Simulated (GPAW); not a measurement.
## HCl: property calculation

- system: HCl
- method: RPBE/dzp, RKS, dispersion D3(0), scalar-relativistic datasets (GPAW 26.7.0)

The geometry comes from this level: PBE0-D4/def2-TZVP.

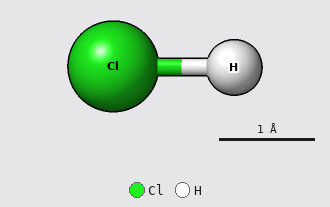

*The input geometry (ball-and-stick view, seen at a tilt).*

Bond lengths as drawn: Cl–H 1.28 Å.

## The input (clh.py)
```python
import numpy as np
from ase.calculators.mixing import SumCalculator
from ase.io import read
from ase.units import Debye
from dftd3.ase import DFTD3
from gpaw import GPAW

# Set up the molecule
mol = read('clh.xyz')
mol.set_cell([7.0, 7.0, 7.0])
mol.center()

# GPAW settings
calc = GPAW(mode='lcao', basis='dzp', h=0.2, xc='RPBE', maxiter=100, txt='clh.txt')
mol.calc = SumCalculator([DFTD3(method='RPBE', damping='d3zero'), calc])

energy = mol.get_potential_energy()
print(f'Energy: {energy:.5f} eV')
dipole = calc.get_dipole_moment(mol) / Debye
print(f'Dipole = {np.linalg.norm(dipole):.3f} D')
homo, lumo = calc.get_homo_lumo()
print(f'HOMO                    {homo:.3f} eV')
print(f'LUMO = {lumo:.3f} eV')
print(f'Gap = {lumo - homo:.3f} eV')
```

## File clh.xyz
```
2

Cl     0.546000    -0.178500     0.280800
H     -0.546000     0.178500    -0.280800
```

Hardware: 1 thread of Arm Neoverse V1, 24 GiB of memory available, shared host.

Command:
```bash
OMP_NUM_THREADS=1 python clh.py
```

## Log
```
Energy: -5.16855 eV
Dipole = 1.065 D
HOMO                    -7.360 eV
LUMO = 0.309 eV
Gap = 7.669 eV
```

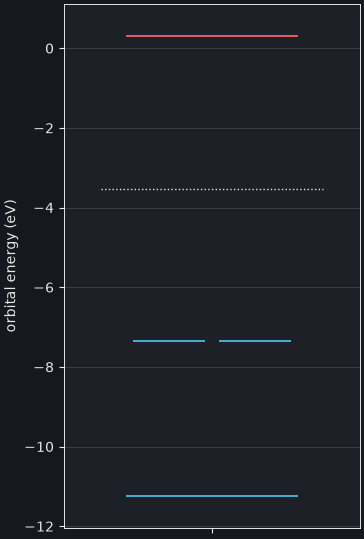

*Orbital energies near the frontier; the dotted line parts filled from empty levels, and levels within 0.02 eV of each other stand side by side.*

Highest filled −7.36 eV, lowest empty 0.31 eV, 7.67 eV apart.

## Key numbers

| quantity | value |
| --- | --- |
| outcome | converged |
| energy relative to the program's reference atoms | −5.1685 eV |
| dispersion energy | −0.000010 hartree |
| basis functions | 18 |
| HOMO | −7.36 eV |
| LUMO | 0.31 eV |
| dipole moment | 1.07 D |
| wall time | 2.4 s |
| peak memory | 0.2 GiB |

## Notes

Settings chosen away from the usual ones: vacuum set to 2.5 (from 4.0).
